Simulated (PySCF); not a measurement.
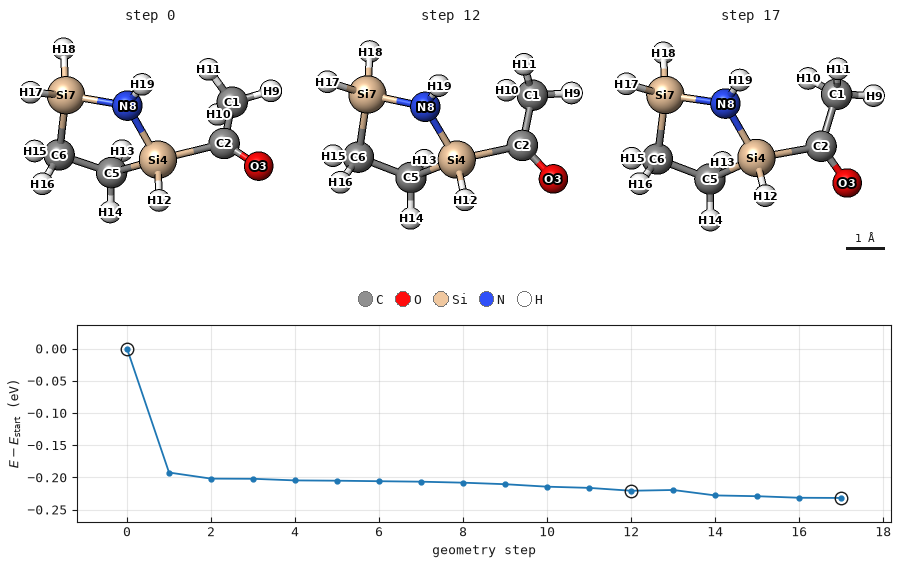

Frames of a relaxation of C$_{4}$H$_{11}$NOSi$_{2}$, marked on the history of the run. The picture is a ball-and-stick view, seen at a tilt.

The start comes from GFN2-xTB. Its atoms were then displaced at random by about 0.01 Å.

The calculation used PySCF 2.14.0, density-fitted response routines, PBE0-D3(BJ)/def2-SVP geometry optimisation, gas phase. 

**What happens along the run?**

The largest moves after the best rigid fit, 1.13 Å, are those of O3, H10 and H11. Largest moves by element: H 1.13 Å, O 1.12 Å, C 0.35 Å, Si 0.17 Å, N 0.08 Å. Among the contacts that change: C2–Si4 1.883 → 1.933 Å, Si4–C5 1.931 → 1.895 Å, C1–H9 1.071 → 1.099 Å, C1–H10 1.076 → 1.103 Å. Among the angles between lasting bonds that change: C2–Si4–C5 115.6° → 109.1°, C2–Si4–N8 109.7° → 114.7°, C2–Si4–H12 109.6° → 106.0°. Among other motions, torsion angles change about C2–Si4 by about 40°. Over 17 geometry steps the energy falls by 0.232 eV. The run took 8.2 min on 1 thread of Arm Neoverse N1, on a shared host. From step 0 to 12: O and H atoms move most (0.75 Å), energy −0.221 eV. From step 12 to 17: H11 moves most (0.47 Å), energy −0.011 eV.

```
step  E − E(0), eV
   0        0.0000
   1       -0.1923
   2       -0.2018
   3       -0.2020
   4       -0.2046
   5       -0.2050
   6       -0.2058
   7       -0.2065
   8       -0.2081
   9       -0.2104
  10       -0.2143
  11       -0.2162
  12       -0.2206
  13       -0.2194
  14       -0.2279
  15       -0.2291
  16       -0.2315
  17       -0.2318
```
